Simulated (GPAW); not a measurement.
C (monolayer), C K edge of atom 1, with 3 C at 1.42 Å (trigonal planar). Method: GPAW, PBE, excited-electron core hole (neutral cell), 18-atom cell with 7.4 Å between holes, 5×5×1 k points, dipole transitions, Gaussian full width 0.9 eV up to 4 eV, rising linearly to 3.5 eV at 25 eV.

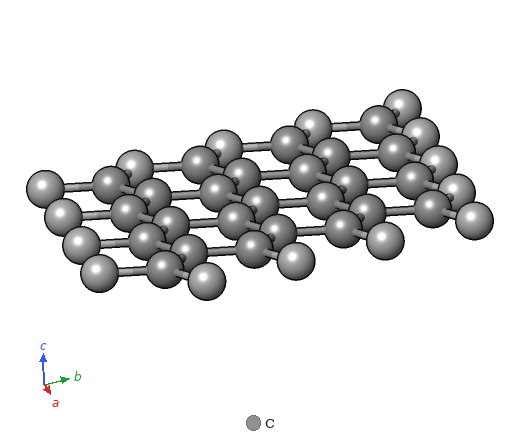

The structure (carbon grey). Some periodic images of atoms are drawn too.

```xyz
18
Lattice="7.3800 0.0000 0.0000 -3.6900 6.3913 0.0000 0.0000 0.0000 10.4000" Properties=species:S:1:pos:R:3
C     0.0000    0.0000    5.2000
C    -1.2300    2.1304    5.2000
C     2.4600    0.0000    5.2000
C    -2.4600    4.2608    5.2000
C     1.2300    2.1304    5.2000
C     4.9200    0.0000    5.2000
C     0.0000    4.2608    5.2000
C     3.6900    2.1304    5.2000
C     2.4600    4.2608    5.2000
C     1.2300    0.7101    5.2000
C     0.0000    2.8406    5.2000
C     3.6900    0.7101    5.2000
C    -1.2300    4.9710    5.2000
C     2.4600    2.8406    5.2000
C     6.1500    0.7101    5.2000
C     1.2300    4.9710    5.2000
C     4.9200    2.8406    5.2000
C     3.6900    4.9710    5.2000
```

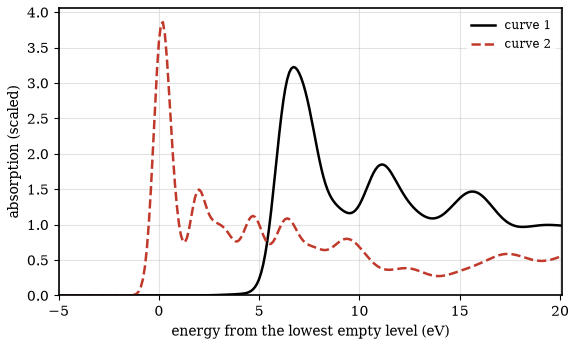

Energy from the lowest empty level; a common scale on which the isotropic spectrum has a mean of 1 over the first 20 eV.

Q: The curves are for the electric vector along different Cartesian axes of the cell as given, for this one atom. Which is which?

Curve 1: along x (the other in-plane axis gives the same curve within 3 %), main maxima 6.7 eV (3.23), 11.1 eV (1.85) and 15.6 eV (1.47). Curve 2: along z, main maxima 0.2 eV (3.86), 2.0 eV (1.50) and 4.7 eV (1.12). A K edge sees empty p states; at this planar three-fold site the curve for the electric vector normal to the plane peaks at 0.2 eV, where it is mainly π* that absorbs: that direction carries over 70 % of the weight there. Each direction probes the empty orbitals that point along it. The unit cell's mesh shows no gap over 0.35 eV. That is right for a metallic compound; for a small-gap or correlated insulator it would be the fault of the functional or of the assumed magnetic order, and the hole would be screened too well. The first peak sits at the Fermi energy, where the partly filled level is cut, so its height is uncertain.

Run times and hardware (GPAW, PBE, C, 18 atoms, k-mesh 4×4×1, cutoff 400 eV), all on 4 MPI ranks of Arm Neoverse V1, shared host:

| run | spectrum's k-mesh | empty bands | core hole | wall time |
| --- | --- | --- | --- | --- |
| SCF | – | – | – | 60 s |
| core-level spectrum | 5×5×1 | 139 | XCH | 2 min |

[Banner, clock and machine lines of the logs are left out without a mark of their own.]

[Logs are printed without paths, hosts, clocks, repeated set-up lines and the standing remarks that a program may print on its own settings, such as how far it seeks lower states.]

[Hosts, paths, dates, database ids (printed as entryN), source tags and the programs' standing remarks are cut or masked in the printed files.]

[Lists of maxima count a maximum above −3 eV only where it reaches 4 % of the highest in the window and stands out from its surroundings by 2 % of it (1.5 % where it reaches 55 %); shoulders and weaker maxima are passed over, and of the rest the first, up to two pre-edge ones and the few strongest are named.]
